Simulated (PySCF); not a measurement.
C2H8ClSi2 (doublet)

```xyz
13

Si    1.8263   -0.1905    0.8047
C     0.5337   -0.8160   -0.4904
C    -0.4331    0.2246   -0.8427
Si   -2.0708    0.5325   -0.0221
Cl    0.1471    1.4311   -1.9266
H     2.7473   -1.2957    1.0739
H     1.1009    0.1943    2.0135
H     2.5472    0.9447    0.2350
H     1.0941   -1.1538   -1.3646
H     0.0041   -1.6688   -0.0670
H    -3.0264    0.9683   -1.0418
H    -2.4708   -0.7372    0.5886
H    -2.0040    1.5670    1.0217
```

Geometry: GFN2-xTB.

Computed with UKS B3LYP, pcH-1 on C Cl H Si, non-relativistic, mean-field spin-orbit, GIAO (PySCF 2.14.0, density-fitted response routines).

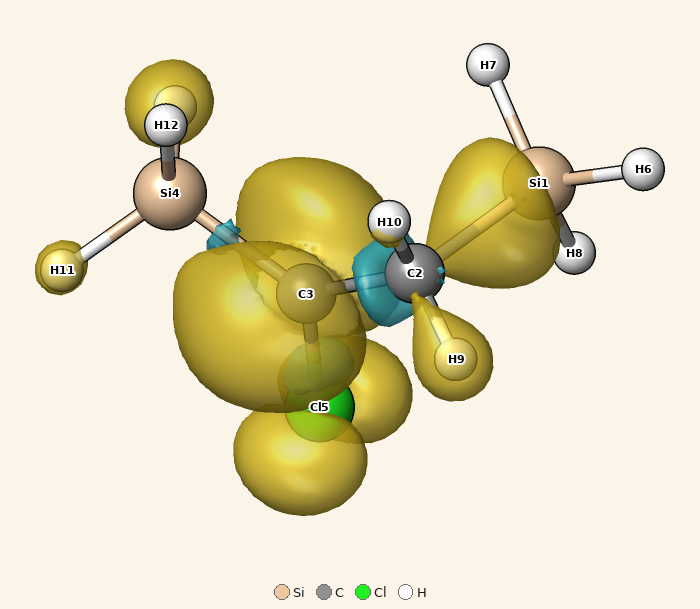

Figure 1. Isosurfaces of the spin density at +0.015 (yellow) and −0.015 e/Å³ (cyan), seen across its widest extent.

### Where is the unpaired spin?

The unpaired spin (1 electron) lies mostly on C3 (about 0.6) and Cl5 (about 0.1), in electrons by Hirshfeld's partition.

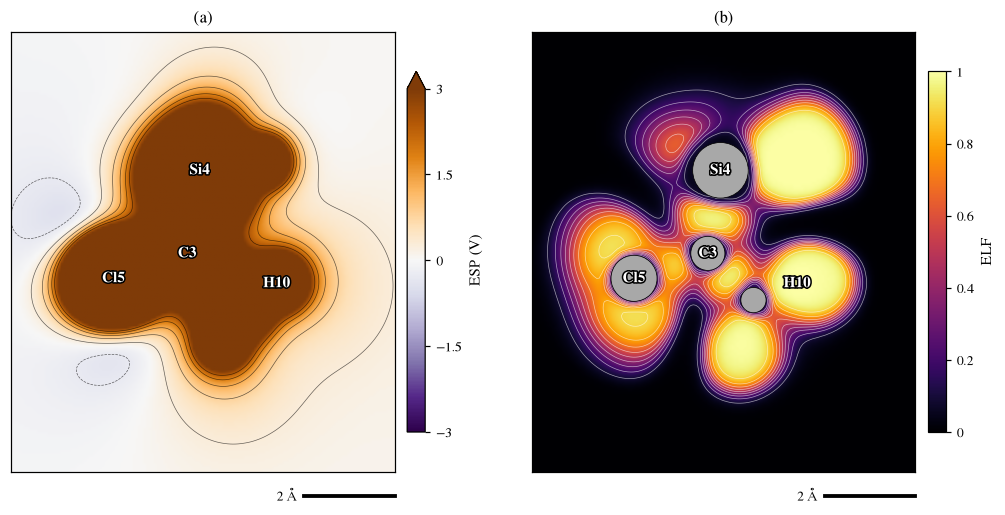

Figure 2. (a) electrostatic potential; (b) ELF on the plane of atoms Si4, C3 and Cl5. Grey discs cover the atomic cores in the ELF map.

### Interpret the plot.

The plane passes through C, Si, Cl and H nuclei.
C–Cl (1.72 Å): the ELF peaks at about 0.85 between the atoms, as expected for a covalent bond.
C–Si (1.86 Å): the ELF peaks at about 0.95 between the atoms (localised, covalent bonding).
The ELF also peaks beside Cl5, away from the bonds: non-bonding electrons, paired or unpaired.
In this plane, outside the dense part of the molecule, the potential is most negative (−0.4 V) near Cl5.

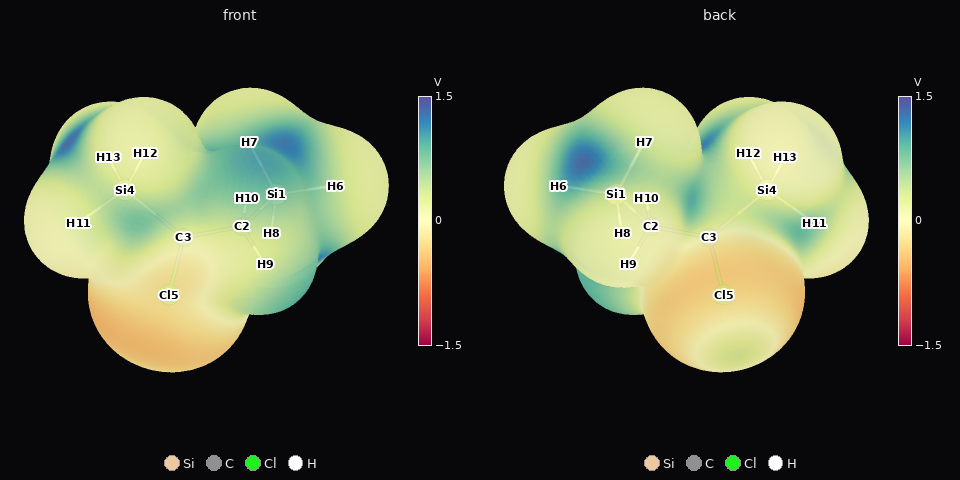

Figure 3. The electrostatic potential painted on the density surface at 0.002 e/bohr³, seen from the front and from behind; red is negative and blue positive.

### Which sites attract a positive test charge, and which a negative one?

A positive charge is drawn to the negative regions and a negative charge to the positive ones. The most negative region (about −0.5 V, or −12 kcal/mol for a unit charge) lies over Cl5, the most positive (about +1.3 V, or +30 kcal/mol for a unit charge) over Si1 and Si4. Cl5 shows a σ-hole: about +0.4 V, or +9 kcal/mol for a unit charge at the tip opposite its bond, against about −0.3 V, or −7 kcal/mol for a unit charge on its flanks.

Cost: the PySCF run behind this (13 atoms in its input) took 39 s of wall time on one thread of AMD EPYC 7B13, with a peak memory of 0.89 GiB. The host was shared, so the time is rough.
